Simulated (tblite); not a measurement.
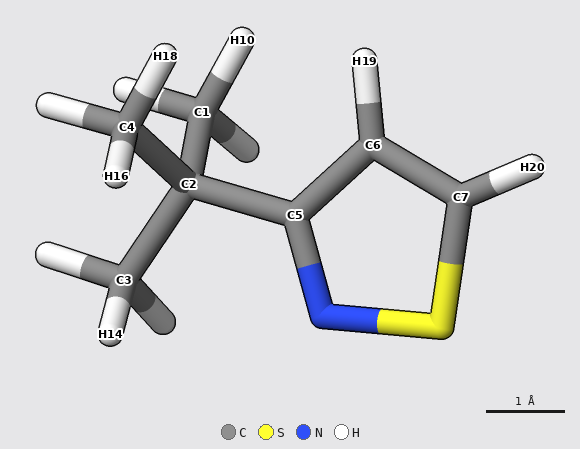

C₇H₁₁NS, before the relaxation. Style: stick. Shown at a tilt.

The calculation used GFN2-xTB geometry optimisation, gas phase in tblite.

```xyz
20

C    -1.2431    0.9455   -0.8420
C    -0.5743   -0.2529   -0.1726
C    -0.8643   -1.5146   -1.0101
C    -1.1976   -0.4630    1.2215
C     0.9293    0.0018   -0.0164
C     1.5183    1.0932    0.7047
C     2.8994    1.0506    0.6354
S     3.3532   -0.3004   -0.2951
N     1.8108   -0.8209   -0.6084
H    -1.1401    1.8633   -0.2463
H    -2.3294    0.7740   -0.9720
H    -0.8253    1.1368   -1.8296
H    -0.4799   -1.4110   -2.0201
H    -0.4319   -2.4137   -0.5721
H    -1.9567   -1.6701   -1.0978
H    -0.7294   -1.3123    1.7625
H    -2.2690   -0.6765    1.1578
H    -1.0810    0.4084    1.8668
H     0.9714    1.8580    1.2491
H     3.6345    1.7144    1.0816
```

### Where does the relaxation end?

Over 25 geometry steps the energy falls by 15.4 kJ/mol. H20 moves most after the best rigid fit: 0.093 Å. Largest moves by element: H 0.093 Å, C 0.081 Å, S 0.074 Å, N 0.057 Å. Near-neighbour distances that change, for instance: C5–N9 1.343 → 1.308 Å, S8–N9 1.658 → 1.630 Å, C2–C5 1.533 → 1.506 Å, C6–C7 1.383 → 1.361 Å. Bond angles that change, for instance: C5–N9–S8 109.6° → 111.9°, C7–S8–N9 96.0° → 93.7°, H16–C4–H18 106.1° → 108.4°. The run took 0.32 s on 1 thread of Arm Neoverse N1 (shared host).

History of the run:

```
step  E − E(0), kJ/mol
   0              0.00
   1             -7.89
   2             -9.82
   3            -11.19
   4            -12.15
   5            -13.06
   6            -13.83
   7            -14.35
   8            -14.55
   9            -14.65
  10            -14.75
  11            -14.90
  12            -15.03
  13            -15.15
  14            -15.23
  15            -15.30
  16            -15.34
  17            -15.36
  18            -15.37
  19            -15.37
  20            -15.38
  21            -15.38
  22            -15.39
  23            -15.39
  24            -15.39
  25            -15.40
```

The structure at the end:

```xyz
20

C    -1.2350    0.9621   -0.8323
C    -0.5868   -0.2544   -0.1592
C    -0.8384   -1.5023   -1.0064
C    -1.1808   -0.4563    1.2407
C     0.8928   -0.0056   -0.0279
C     1.4695    1.0718    0.6949
C     2.8272    1.0175    0.6219
S     3.2941   -0.3379   -0.3187
N     1.7575   -0.8047   -0.5980
H    -1.1006    1.8605   -0.2345
H    -2.3015    0.7900   -0.9592
H    -0.7935    1.1314   -1.8121
H    -0.4126   -1.3773   -1.9980
H    -0.3727   -2.3702   -0.5479
H    -1.9072   -1.6818   -1.0999
H    -0.7014   -1.2977    1.7365
H    -2.2464   -0.6614    1.1646
H    -1.0444    0.4294    1.8568
H     0.9174    1.8251    1.2250
H     3.5577    1.6726    1.0507
```

The end point in the same view:

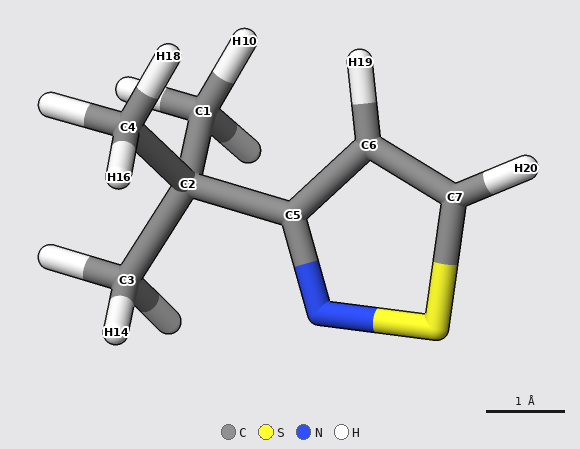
